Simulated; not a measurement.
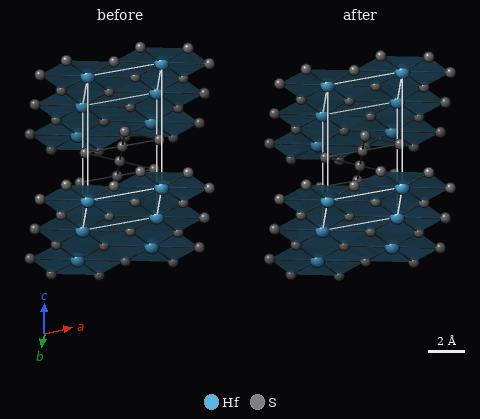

The structure of solid HfS₅ (a generated structure, set up in P6/mmm) (coarse preliminary run) before (left) and after (right) a relaxation, at one scale.

A polyhedral model of the cell of the calculation, repeated 1 × 2 × 1 with one cell outlined, seen from a free direction.

Computed with DFT PBE, scalar-relativistic, plane waves, PAW.

Input
```yaml
crystal:
  lattice:
    - [4.6146958803, 0.0, 0.0]
    - [-2.3073479401, 3.9964438631, 0.0]
    - [0.0, 0.0, 7.4275995747]
  atoms:
    - { symbol: Hf, position: [0.0, 0.0, 0.0] }
    - { symbol: S, position: [0.5, 0.0, 0.5] }
    - { symbol: S, position: [0.5, 0.5, 0.5] }
    - { symbol: S, position: [0.0, 0.5, 0.5] }
    - { symbol: S, position: [0.3333333333, 0.6666666667, 0.0] }
    - { symbol: S, position: [0.6666666667, 0.3333333333, 0.0] }
basis:
  ecutwfc: 420
kpoints:
  mp_grid: { grid: [6, 6, 4] }
hamiltonian:
  xc: pbe
scf:
  occupations: { method: gaussian, width: 0.1 }
  lower_state_search: "off"
output:
  forces: true
  stress: true
  eigenvalues: true
relax:
  adjacent_minimum: "off"
  f_tol: 0.04
  max_steps: 70
  cell: { stress_tol: 0.4 }
```

Command:
```bash
dft run input.yaml --threads 1 --pin off --max-ram 2560MiB --backend cpu --events-out ev --progress --plain --runs-dir out
```

Describe what moved and what it gained.

After 3 accepted moves (4 points after the start) the energy has fallen by 70.2 meV per cell of the calculation. All forces vanish by symmetry, so only the cell relaxes. The pressure goes from 1.46 to 0.01 GPa. At 1 point the geometry stayed and the basis and grid were re-selected for the new cell (energy shift of 0.4 meV per cell of the calculation at most each time). The atoms keep their places relative to the cell (all moves are under 0.005 Å). The drawn cell changes as follows: a = b 4.615 → 4.651 Å (+0.8 %), c 7.428 → 6.897 Å (−7.1 %); the volume changes by −5.7 %. Near-neighbour distances that change, for instance: Hf1–S5 2.664 → 2.685 Å, S2–S3 2.307 → 2.325 Å. The space group stays P6/mmm (No. 191).

Limits of the set-up: without a dispersion correction the spacing of layers or molecules that only dispersion holds together is unreliable.

Time and hardware: the PBE cell relaxation behind this (6 atoms in its input) took 60 s of wall time on one thread of Intel Xeon at 2.5 GHz (Skylake/Cascade Lake), with a peak memory of 0.45 GiB. The host was shared with other jobs. The program was a development build.
